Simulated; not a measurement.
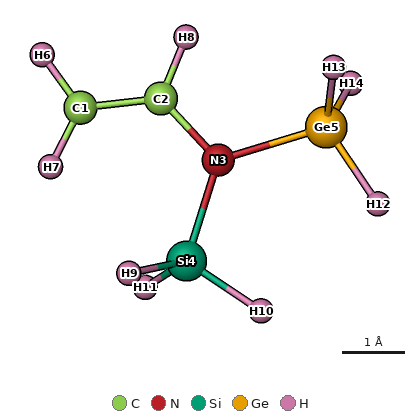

The starting structure (ball-and-stick view, seen on its broad side; atoms are numbered from 1 in the order of the input). Sticks mark near contacts. Bond lengths as drawn: C–C 1.33 Å, C–H 1.08 to 1.09 Å, C–N 1.39 Å, Ge–H 1.53 to 1.54 Å, Ge–N 1.85 Å, H–Si 1.48 to 1.49 Å and N–Si 1.74 Å.

C2H9GeNSi: molecular dynamics

- system: C2H9GeNSi, SMILES C=C[N]([SiH3])[GeH3]
- method: RKS PBE, rpa/def2-SVP

The geometry comes from this level: PBE0-D4/def2-TZVP.

The input
```yaml
crystal:
  periodic: [false, false, false]
  atoms:
    - {symbol: C, position_ang: [-2.073563, -0.670006, 0.381174]}
    - {symbol: C, position_ang: [-1.202828, 0.110907, -0.260062]}
    - {symbol: N, position_ang: [0.179429, 0.128028, -0.098596]}
    - {symbol: Si, position_ang: [0.928760, -0.947270, 1.041521]}
    - {symbol: Ge, position_ang: [1.116784, 1.333164, -1.152041]}
    - {symbol: H, position_ang: [-3.129712, -0.586916, 0.166415]}
    - {symbol: H, position_ang: [-1.774704, -1.401413, 1.124178]}
    - {symbol: H, position_ang: [-1.589077, 0.819134, -0.992297]}
    - {symbol: H, position_ang: [0.432160, -0.701500, 2.421983]}
    - {symbol: H, position_ang: [2.387336, -0.686006, 0.978159]}
    - {symbol: H, position_ang: [0.656866, -2.369628, 0.701220]}
    - {symbol: H, position_ang: [2.600353, 1.188466, -0.803664]}
    - {symbol: H, position_ang: [0.602988, 2.751261, -0.847557]}
    - {symbol: H, position_ang: [0.852309, 1.002481, -2.631433]}
basis:
  gaussian: {orbitals: def2-SVP}
hamiltonian: {xc: {name: PBE}}
correlation: {method: rpa}
md: {timestep: 2 fs, n_steps: 20, ensemble: nvt_nose_hoover, temperature: 300, initial_velocities: maxwell_boltzmann, seed: 818}
```

Hardware: 4 threads of Arm Neoverse V2, 23 GiB of memory available, shared host.

Run as:
```bash
dft run in.yaml --threads 4 --pin off --events-out ev --progress --plain --max-ram 11315MiB
```

The program's output
```
Error: forces are implemented only for Hartree–Fock and Kohn–Sham states of molecules, for MP2, coupled cluster and FCI on these and for active spaces without a correction or with SC-NEVPT2: ask for no forces
```

Outcome

| quantity | value |
| --- | --- |
| outcome | refused by the program |

What went wrong

The program refused the input: “forces are implemented only for Hartree–Fock and Kohn–Sham states of molecules, for MP2, coupled cluster and FCI on these and for active spaces without a correction or with SC-NEVPT2: ask for no forces”

The run behind this (14 atoms in its input) lasted 0.05 s of wall time on 4 threads of Arm Neoverse V2. The machine was shared, so the time is rough. The program was a development build.
